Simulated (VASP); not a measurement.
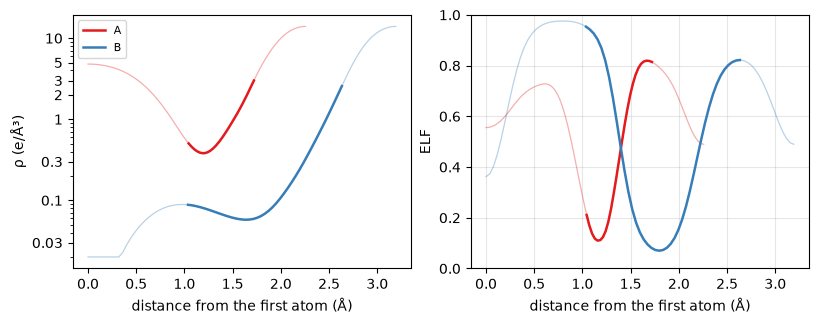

YMgF$_{3}$. Valence pseudo-density and ELF along straight lines between neighbouring atoms. Thin, pale parts lie inside the atomic spheres.

Space group Pm-3m; a cell that goes back to a database of computed crystals (as listed there, or changed since), not necessarily the ambient phase; a generated structure, not necessarily the stable one.

The calculation used Kohn-Sham DFT of a periodic cell, PBE, VASP PAW PBE potentials, recommended in VASP.

Core electrons are frozen (PAW), and the valence fields are smoothed inside the atomic spheres.

**Which curve belongs to which contact (Mg–F and Y–F)? The first atom named is at distance zero.**

Curve A: Y–F (2.26 Å): ρ is about 0.4 e/Å³ halfway; the ELF peaks at about 0.80 in the valence shell of F, 0.6 Å from its nucleus, and drops to about 0.10 between the two atoms: an ionic contact with no shared pair. Curve B: Mg–F (3.19 Å): ρ at the midpoint is about 0.06 e/Å³; the ELF is about 0.15 at the midpoint; no localised pair shows between them.

Timing: the PBE single point behind this (5 atoms in its input) needed 56 s of wall time on one MPI rank of Intel Xeon 6975P-C (Granite Rapids). Launch command: `mpirun -np 1 vasp_std > vasp.out`. The host was shared, so the time is rough.
